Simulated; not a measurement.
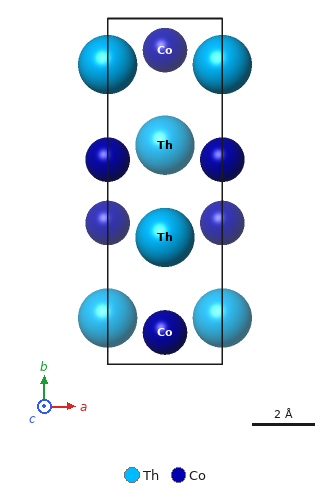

*The structure (spheres-only view of the cell 2 times as large as that of the calculation, set on its symmetry axes, along the c axis).*

Single-point calculation, with input and output: ThCo

System: ThCo (Cmcm, 4 atoms in the cell).
Method: DFT PBE, spin-orbit coupling, plane waves, PAW.

It belongs to a series of runs on one base structure; here: spin-orbit coupling: topological invariants.

Input file
```yaml
crystal:
  lattice:
    - [1.8732165384, -5.6479274083, 0.0]
    - [1.8732165384, 5.6479274083, 0.0]
    - [0.0, 0.0, 3.9999655838]
  atoms:
    - { symbol: Th, position: [0.8665602727, 0.1334397273, 0.25] }
    - { symbol: Th, position: [0.1334397273, 0.8665602727, 0.75] }
    - { symbol: Co, position: [0.59157038, 0.40842962, 0.25] }
    - { symbol: Co, position: [0.40842962, 0.59157038, 0.75] }
basis:
  ecutwfc: 420
  ecutrho_ratio: 4
kpoints:
  mp_grid: { grid: [6, 6, 6] }
hamiltonian:
  xc: pbe
scf:
  occupations: { method: gaussian, width: 0.05 }
output:
  forces: true
  stress: true
  eigenvalues: true
  populations: true
  hubbard: { sites: [{ species: Th, l: f }] }
  topological_invariants: true
magnetization:
  noncollinear: true
  spin_orbit: true
```

Run on 4 threads of Intel Xeon (Granite Rapids), 64 GiB of memory available, shared host.

Command:
```bash
dft run input.yaml --threads 4 --pin off --max-ram 9216MiB --backend cpu --events-out ev --progress --plain --runs-dir out
```

Output
```
Th: projections on atomic orbitals take those of the free atom [Xe 4f14 5d10] 5f0 6s2 6p6 6d2 7s2, of charge +0.00 (hamiltonian.pseudopotentials.projection_atoms); the dataset's partial waves leave at most 4.1e-5 of an orbital's norm unspanned inside its sphere
band count auto-derived: 88 (N_el = 58.0; filled up to band 58; 70 without output.topological_invariants, output.pair_interaction, output.eigenstates.de_dk, output.active_space.bands or, under a hybrid functional, output.transmission)
Engine: dft, x86_64-unknown-linux-gnu
Pseudopotentials: kind: paw_fr
Pseudopotential: Th, paw_fr, valence charge 12, recommended cutoff 420 eV (normal), Th.paw#standard-fr
Pseudopotential: Co, paw_fr, valence charge 17, recommended cutoff 420 eV (normal), Co.paw#standard-fr
Functional definition: PBE
  parameter kappa = 0.804
  parameter beta = 0.06672455060314922
  exchange = pbe_x(kappa = kappa, mu = beta*pi^2/3)
  correlation = pbe_c(beta = beta)
non-collinear run that drives no moment, with spin-orbit: no starting moment large enough to seed its density (crystal.atoms[].spin), no starting occupations that ask for one, no magnetisation constraint and no magnetic field, so the semilocal B_xc is pinned to zero
Crystal: 4 atoms, lattice volume = 84.638 Å³
Basis set: ecut = 420 eV, 1641 PW (Γ), exchange–correlation on 80×80×54 points (8 copies of the dense FFT grid, shifted against one another)
Bands: 88, of which v1, the nominal top of the filled ones, is band 58 counted from 1 (57 counted from 0)
Symmetry: 8 space group operations + 8 with time reversal
Magnetic group: BNS 63.458 (UNI 556), of the structure as read, at distance tolerance 4.4e-5 Å
k-points: 52 of 216
Projection manifold: j_resolved (fully-relativistic pseudo-atomic orbitals)
Non-local potential: Th, projectors of the file, l = 0: 3, l = 1: 4, l = 2: 4, l = 3: 6
Non-local potential: Co, projectors of the file, l = 0: 3, l = 1: 4, l = 2: 6, l = 3: 2
PAW form: soft (Blöchl's): semilocal exchange-correlation on the pseudo side does not see the compensation charge
PAW one-centre angular grid: Th, 590 points (default); XC on 64 Gauss nodes
PAW one-centre angular grid: Co, 590 points (default); XC on 64 Gauss nodes
Initial density: superposition of atomic densities (chi_scale 0.1, normalization cell, long waves kept (reshape's long-wave potential 0.00 eV rms))
Initial wavefunctions: pseudopotential atomic-orbital guess
Functional: x = pbe(κ = 0.804, μ = 0.2195149727645171), c = pbe(β = 0.06672455060314922)
SCF iter   1: F=—  HF=-36868.633608 eV  |F-HF|=—  |Δ(HF+E_count)|=         —  Δρ=5.10e-2  dr2=1.46e0  dr2_m=0.00e0 (ungated)  ethr=3.10e-3  |M|=0.00e0 ∫|m|=0.00e0 μB  |m|>n=0.0e0 m-floor=0.0e0 τ_xc=0.0e0  β_m=0.30  ⟨swp⟩=5.4  Hψ=10300  notcnv=0  defer=202
preconditioner: auto → Kerker (q_TF=auto, 2.562 Å⁻¹)  [metal: Δε(μ)=0.022 eV  Ē_g=9.416 eV  σ=0.050 eV  W_gap=0.24  n_scr=26 (ndim 8)  ℏωp=24.9 eV  f_vac=0.000  D(μ)=3.16/eV (n_scr^D=26)]
spin=Noncollinear: Kerker preconditioning applied to the charge; magnetization (m_x, m_y, m_z) channels mix plain (no charge-response kernel on spin).
SCF iter   2: F=—  HF=-36868.480886 eV  |F-HF|=—  |Δ(HF+E_count)|=   1.53e-1  Δρ=4.16e-2  dr2=2.29e0  dr2_m=0.00e0 (ungated)  ethr=2.52e-3  |M|=0.00e0 ∫|m|=0.00e0 μB  |m|>n=0.0e0 m-floor=0.0e0 τ_xc=0.0e0  β_m=0.31  ⟨swp⟩=2.6  Hψ=3329  notcnv=0  defer=1224
preconditioner: auto → Resta (q_TF=auto, 2.562 Å⁻¹)  ε∞=7.9  [insulator: Δε(μ)=0.057 eV  Ē_g=9.473 eV  σ=0.050 eV  W_gap=0.57  n_scr=26 (ndim 8)  ℏωp=24.9 eV  f_vac=0.000  D(μ)=1.80/eV (n_scr^D=12)  ε∞_Penn≈7.9]
spin=Noncollinear: Resta preconditioning applied to the charge; magnetization (m_x, m_y, m_z) channels mix plain (no charge-response kernel on spin).
SCF iter   3: F=—  HF=-36868.349662 eV  |F-HF|=—  |Δ(HF+E_count)|=   1.31e-1  Δρ=4.01e-2  dr2=8.01e-1  dr2_m=0.00e0 (ungated)  ethr=2.52e-3  |M|=0.00e0 ∫|m|=0.00e0 μB  |m|>n=0.0e0 m-floor=0.0e0 τ_xc=0.0e0  β_m=0.26  ⟨swp⟩=2.2  Hψ=2400  notcnv=0  defer=1224
SCF iter   4: F=—  HF=-36868.199713 eV  |F-HF|=—  |Δ(HF+E_count)|=   1.50e-1  Δρ=1.39e-2  dr2=1.30e-1  dr2_m=0.00e0 (ungated)  ethr=1.38e-3  |M|=0.00e0 ∫|m|=0.00e0 μB  |m|>n=0.0e0 m-floor=0.0e0 τ_xc=0.0e0  β_m=0.55  ⟨swp⟩=2.0  Hψ=2815  notcnv=0  defer=1224
SCF iter   5: F=—  HF=-36868.163685 eV  |F-HF|=—  |Δ(HF+E_count)|=   3.60e-2  Δρ=6.51e-3  dr2=2.66e-2  dr2_m=0.00e0 (ungated)  ethr=2.24e-4  |M|=0.00e0 ∫|m|=0.00e0 μB  |m|>n=0.0e0 m-floor=0.0e0 τ_xc=0.0e0  β_m=0.77  ⟨swp⟩=2.5  Hψ=2755  notcnv=0  defer=1224
SCF iter   6: F=—  HF=-36868.162787 eV  |F-HF|=—  |Δ(HF+E_count)|=   8.98e-4  Δρ=3.90e-3  dr2=1.01e-2  dr2_m=0.00e0 (ungated)  ethr=4.58e-5  |M|=0.00e0 ∫|m|=0.00e0 μB  |m|>n=0.0e0 m-floor=0.0e0 τ_xc=0.0e0  β_m=0.81  ⟨swp⟩=1.0  Hψ=1676  notcnv=0  defer=1224
SCF iter   7: F=—  HF=-36868.162231 eV  |F-HF|=—  |Δ(HF+E_count)|=   5.56e-4  Δρ=5.68e-4  dr2=2.30e-4  dr2_m=0.00e0 (ungated)  ethr=1.73e-5  |M|=0.00e0 ∫|m|=0.00e0 μB  |m|>n=0.0e0 m-floor=0.0e0 τ_xc=0.0e0  β_m=0.90  ⟨swp⟩=2.0  Hψ=2114  notcnv=0  defer=1224
SCF iter   8: F=—  HF=-36868.162222 eV  |F-HF|=—  |Δ(HF+E_count)|=   9.26e-6  Δρ=1.61e-4  dr2=2.24e-5  dr2_m=0.00e0 (ungated)  ethr=3.97e-7  |M|=0.00e0 ∫|m|=0.00e0 μB  |m|>n=0.0e0 m-floor=0.0e0 τ_xc=0.0e0  β_m=0.95  ⟨swp⟩=2.0  Hψ=2217  notcnv=0  defer=1224
SCF iter   9: F=—  HF=-36868.162278 eV  |F-HF|=—  |Δ(HF+E_count)|=   5.61e-5  Δρ=5.54e-5  dr2=2.42e-6  dr2_m=0.00e0 (ungated)  ethr=3.86e-8  |M|=0.00e0 ∫|m|=0.00e0 μB  |m|>n=0.0e0 m-floor=0.0e0 τ_xc=0.0e0  β_m=0.86  ⟨swp⟩=1.2  Hψ=2298  notcnv=0  defer=1224
SCF iter  10: F=-36868.162278 eV  HF=-36868.162278 eV  |F-HF|=5.76e-8  |Δ(HF+E_count)|=   1.36e-7  Δρ=1.04e-5  dr2=7.46e-8  dr2_m=0.00e0 (ungated)  ethr=1.72e-10  |M|=0.00e0 ∫|m|=0.00e0 μB  |m|>n=0.0e0 m-floor=0.0e0 τ_xc=0.0e0  ⟨swp⟩=10.4  Hψ=12743  notcnv=0
Converged-ψ floor refinement (derivative, response, wavefunction or occupation consumer): ⟨swp⟩=7.9  Hψ=19967  notcnv=0
SCF 1 converged in 10 iterations: F = -36868.162278 eV  dr2 = 7.46e-8
  greatest PAW one-centre occupation: 1.000 electrons in one spin orbital (limit 2), on the Co atom at site 2 (counted from 0), in its partial waves of l = 1
```

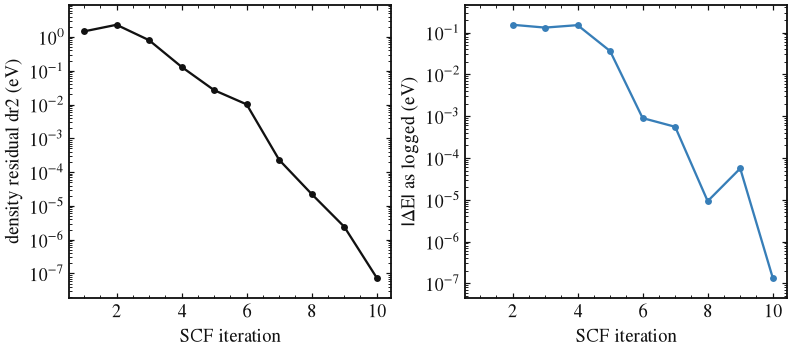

*Convergence of the self-consistent field: density residual dr2 and size of the energy change against the SCF iteration.*

The residual falls almost steadily, with no more than small rises.

```
NSCF: frozen V_eff on 36 k-points
SCF converged after 10 iterations
Magnetization: |M| = 0.0000 μB,  M = (+0.0000, +0.0000, +0.0000) μB
Absolute magnetization: 0.0000 μB (∫|m|)
  site 0: m = (+0.0000, +0.0000, +0.0000) μB, |m| = 0.0000 μB  (R = 1.15 Å)
  site 1: m = (+0.0000, +0.0000, +0.0000) μB, |m| = 0.0000 μB  (R = 1.15 Å)
  site 2: m = (+0.0000, +0.0000, +0.0000) μB, |m| = 0.0000 μB  (R = 1.15 Å)
  site 3: m = (+0.0000, +0.0000, +0.0000) μB, |m| = 0.0000 μB  (R = 1.15 Å)
Free energy (F): -36868.162278 eV
Harris-Foulkes:  -36868.162278 eV  (|F-HF|=5.76e-8)
Internal energy: -36868.158767 eV  (E = F + TS)
E sigma→0 (E₀):  -36868.160522 eV
Entropy (-TS):   -0.003511 eV (-0.878 meV/atom)
Fermi energy:    16.500996 eV
--- Per-component energies (eV) ---
  E_band       = -524.553673
  E_kinetic    = 1375.842674
  E_local      = -8412.248999  (includes V_loc(G=0)·N_el)
  E_nonlocal   = 1225.753523
  E_hartree    = 3570.467446
  E_xc         = -1098.876140
  E_vxc        = -767.189781  (∫ρ·V_xc dr)
  E_paw        = -27274.456843  (= ΣΔE_a)
  E_vpaw       = -1087.614576  (= ΣTr[D̂ρ^β])
  E_aug_tail   = 0.000160  (compensation charges beyond the density's cutoff)
  E_ewald      = -6254.640588
  E_smearing   = -0.003511  (= −TS)
  E_closure    = -0.000000  (closes the sum)
  Σ components = -36868.162278   (vs F -36868.162278, Δ=0.00e0)
--- Forces (eV/Å), atoms counted from 1 ---
  atom   1  Th    -0.00000000    -0.02393642     0.00000000
  atom   2  Th     0.00000000     0.02393642    -0.00000000
  atom   3  Co    -0.00000000     0.00337096    -0.00000000
  atom   4  Co     0.00000000    -0.00337096     0.00000000
  max |Σ_I F_I| component: 7.37e-18 eV/Å
--- Stress (GPa, compression-positive) ---
       -2.352263      -0.000000       0.000000
       -0.000000      -3.168526      -0.000000
        0.000000      -0.000000      -2.341631
  P = ⅓ Tr σ = -2.6208 GPa (-26.208 kbar)
--- Band table (eV; the first three rows and the last of 52) ---
  k-point 0: bands = ["-77.8763", "-77.8763", "-77.8738", "-77.8738", "-42.4399", "-42.4399", "-42.4311", "-42.4311", "-40.6136", "-40.6136", "-40.6044", "-40.6044", "-40.5859", "-40.5859", "-40.5748", "-40.5748", "-22.2497", "-22.2497", "-22.1028", "-22.1028", "-6.1136", "-6.1136", "-5.7222", "-5.7222", "0.7538", "0.7538", "1.5915", "1.5915", "2.0159", "2.0159", "2.1871", "2.1871", "10.6795", "10.6795", "12.6185", "12.6185", "13.3799", "13.3799", "13.4782", "13.4782", "14.1466", "14.1466", "14.2585", "14.2585", "14.7328", "14.7328", "14.8299", "14.8299", "15.1728", "15.1728", "15.4030", "15.4030", "15.6343", "15.6343", "15.7825", "15.7825", "17.3998", "17.3998", "17.5939", "17.5939", "18.2622", "18.2622", "18.3305", "18.3305", "18.5534", "18.5534", "18.7236", "18.7236", "18.7566", "18.7566", "18.8002", "18.8002", "19.0543", "19.0543", "19.1161", "19.1161", "19.3182", "19.3182", "19.6465", "19.6465", "19.6570", "19.6570", "19.7749", "19.7749", "20.0807", "20.0807", "20.1270", "20.1270"]
  k-point 1: bands = ["-77.8762", "-77.8762", "-77.8739", "-77.8739", "-42.4394", "-42.4394", "-42.4317", "-42.4317", "-40.6133", "-40.6133", "-40.6054", "-40.6054", "-40.5848", "-40.5848", "-40.5754", "-40.5754", "-22.2338", "-22.2338", "-22.1064", "-22.1064", "-6.1086", "-6.1086", "-5.7713", "-5.7713", "0.7739", "0.7739", "1.5420", "1.5420", "1.8230", "1.8230", "2.0793", "2.0793", "11.2158", "11.2158", "13.0816", "13.0816", "13.4578", "13.4578", "13.7568", "13.7568", "14.3830", "14.3830", "14.3929", "14.3929", "14.7656", "14.7656", "15.0244", "15.0244", "15.1800", "15.1800", "15.3428", "15.3428", "15.5531", "15.5531", "15.6138", "15.6138", "17.2030", "17.2030", "17.5463", "17.5463", "17.9851", "17.9851", "18.0083", "18.0083", "18.2965", "18.2965", "18.5779", "18.5779", "18.6804", "18.6804", "18.9429", "18.9429", "19.0763", "19.0763", "19.1423", "19.1423", "19.1847", "19.1847", "19.4597", "19.4597", "19.7368", "19.7368", "19.8775", "19.8775", "20.1135", "20.1135", "20.1378", "20.1378"]
  k-point 2: bands = ["-77.8757", "-77.8757", "-77.8744", "-77.8744", "-42.4379", "-42.4379", "-42.4334", "-42.4334", "-40.6122", "-40.6122", "-40.6077", "-40.6077", "-40.5824", "-40.5824", "-40.5770", "-40.5770", "-22.1946", "-22.1946", "-22.1208", "-22.1208", "-6.0814", "-6.0814", "-5.8885", "-5.8885", "0.8353", "0.8353", "1.3749", "1.3749", "1.5297", "1.5297", "1.8861", "1.8861", "12.4324", "12.4324", "13.6210", "13.6210", "13.9111", "13.9111", "14.3953", "14.3953", "14.7624", "14.7624", "14.7764", "14.7764", "14.8657", "14.8657", "14.9401", "14.9401", "15.3483", "15.3483", "15.4260", "15.4260", "15.4524", "15.4524", "15.6853", "15.6853", "16.4162", "16.4162", "17.3902", "17.3902", "17.4476", "17.4476", "17.5768", "17.5768", "17.7762", "17.7762", "18.2451", "18.2451", "18.6611", "18.6611", "18.7000", "18.7000", "19.0460", "19.0460", "19.1676", "19.1676", "19.3243", "19.3243", "19.4106", "19.4106", "19.7922", "19.7922", "20.0042", "20.0042", "20.0494", "20.0494", "20.1395", "20.1395"]
  k-point 51: bands = ["-77.8751", "-77.8751", "-77.8751", "-77.8751", "-42.4357", "-42.4357", "-42.4357", "-42.4357", "-40.6103", "-40.6103", "-40.6103", "-40.6103", "-40.5795", "-40.5795", "-40.5795", "-40.5795", "-22.1510", "-22.1510", "-22.1510", "-22.1510", "-6.0225", "-6.0225", "-6.0225", "-6.0225", "0.8183", "0.8183", "0.8183", "0.8183", "1.9585", "1.9585", "1.9585", "1.9585", "13.3303", "13.3303", "13.3303", "13.3303", "14.5076", "14.5076", "14.5076", "14.5076", "14.7132", "14.7132", "14.7132", "14.7132", "14.8707", "14.8707", "14.8707", "14.8707", "15.1447", "15.1447", "15.1447", "15.1447", "15.5060", "15.5060", "15.5060", "15.5060", "16.6156", "16.6156", "16.6156", "16.6156", "17.7992", "17.7992", "17.7992", "17.7992", "17.9234", "17.9234", "17.9234", "17.9234", "18.8565", "18.8565", "18.8565", "18.8565", "19.2190", "19.2190", "19.2190", "19.2190", "19.3550", "19.3550", "19.3550", "19.3550", "20.0685", "20.0685", "20.0685", "20.0685", "20.2698", "20.2698", "20.2698", "20.2698"]
--- Löwdin populations: 4 sites ---
  site symbol       q [e]
     0     Th     12.2171
     1     Th     12.2171
     2     Co     16.6513
     3     Co     16.6513
  spilling = 0.004536 (of n_electrons = 58.000000)
--- Occupation matrices: 2 shells (Löwdin-built; ε = 2.00e-2, provisional) ---
  Th0 f_5F: site group C2v (mm2)
  Th0 f_5F spinor Tr n = 0.6025  λ = 0.021 0.021 0.033 0.033 0.036 0.036 0.048 0.048 0.051 0.051 0.053 0.053 0.059 0.059  [14× z3 0.14 E1/2(1.00)]
  Th1 f_5F: site group C2v (mm2)
  Th1 f_5F spinor Tr n = 0.6025  λ = 0.021 0.021 0.033 0.033 0.036 0.036 0.048 0.048 0.051 0.051 0.053 0.053 0.059 0.059  [14× z3 0.14 E1/2(1.00)]
  Tr n, λ and their labels are of the run-group-symmetrised matrices; stabiliser: 16 of 16 elements of G0×{1,Θ} (closed), max defect 2.8e-16 at τ = 4.2e-3
--- Topological invariants of the lowest 58 bands, as many as the electrons (of this functional, at the state reached) ---
  no Z2 indices: the filled and the empty bands touch
  bands 58 and 59 are not found separated in these cells of the mesh, within one of each symmetry-equivalent set of those that the search began with, neighbours on one line: 12
    smallest gap kept 0 eV, known to 1.2e-3 eV, at k = (0.3333, 0.6667, 0.5000) in reciprocal vectors, cells: 12
  smallest direct gap kept (no minimum is searched for): 0 eV, known to 1.2e-3 eV, at k = (0.3333, -0.3333, -0.5000) in reciprocal vectors
  plane       ν
  k1 = 0      –   in a cell that reaches it, or an image of one, bands 58 and 59 touch: smallest gap kept 0 eV, known to 1.2e-3 eV, at k = (0.0000, 0.0000, 0.5000) in reciprocal vectors
  k1 = 1/2    –   in a cell that reaches it, or an image of one, bands 58 and 59 touch: smallest gap kept 0 eV, known to 1.2e-3 eV, at k = (0.3333, 0.6667, 0.5000) in reciprocal vectors
  k2 = 0      –   in a cell that reaches it, or an image of one, bands 58 and 59 touch: smallest gap kept 0 eV, known to 1.2e-3 eV, at k = (0.0000, 0.0000, 0.5000) in reciprocal vectors
  k2 = 1/2    –   in a cell that reaches it, or an image of one, bands 58 and 59 touch: smallest gap kept 0 eV, known to 1.2e-3 eV, at k = (0.3333, 0.6667, 0.5000) in reciprocal vectors
  k3 = 0      1
  k3 = 1/2    –   in a cell that reaches it, or an image of one, bands 58 and 59 touch: smallest gap kept 0 eV, known to 1.2e-3 eV, at k = (0.3333, 0.6667, 0.5000) in reciprocal vectors
```

File populations.tsv
```
# site	symbol	l	j	q
# orbitals = lowdin
# n_electrons = 58.000000
# spilling = 0.004536
# projection_atom_Th: [Xe 4f14 5d10] 5f0 6s2 6p6 6d2 7s2
0	Th	0_6S	0.5	1.917789
0	Th	0_7S	0.5	0.745981
0	Th	1_6P	0.5	1.981878
0	Th	1_6P	1.5	3.889404
0	Th	2_6D	1.5	1.261107
0	Th	2_6D	2.5	1.818458
0	Th	3_5F	2.5	0.269460
0	Th	3_5F	3.5	0.333059
1	Th	0_6S	0.5	1.917789
1	Th	0_7S	0.5	0.745981
1	Th	1_6P	0.5	1.981878
1	Th	1_6P	1.5	3.889404
1	Th	2_6D	1.5	1.261107
1	Th	2_6D	2.5	1.818458
1	Th	3_5F	2.5	0.269460
1	Th	3_5F	3.5	0.333059
2	Co	0_3S	0.5	1.971296
2	Co	0_4S	0.5	0.685097
2	Co	1_3P	0.5	1.994605
2	Co	1_3P	1.5	3.990148
2	Co	2_3D	1.5	3.300484
2	Co	2_3D	2.5	4.709693
3	Co	0_3S	0.5	1.971296
3	Co	0_4S	0.5	0.685097
3	Co	1_3P	0.5	1.994605
3	Co	1_3P	1.5	3.990148
3	Co	2_3D	1.5	3.300484
3	Co	2_3D	2.5	4.709693
```

Summary

| quantity | value |
| --- | --- |
| outcome | converged |
| space group (tolerance 0.01 Å) | Cmcm (63) |
| electrons treated | 58 |
| free energy | −36868.1623 eV |
| Fermi energy | 16.501 eV |
| gap on the k-point mesh | none (metallic) |
| net moment of the cell | 0.00 μB |
| integrated absolute moment | 0.00 μB |
| pressure | −2.62 GPa |
| largest force (length of the vector) | 0.024 eV/Å |
| wall time | 7.1 min (CPU time 26 min) |
| peak memory | 3.9 GiB |
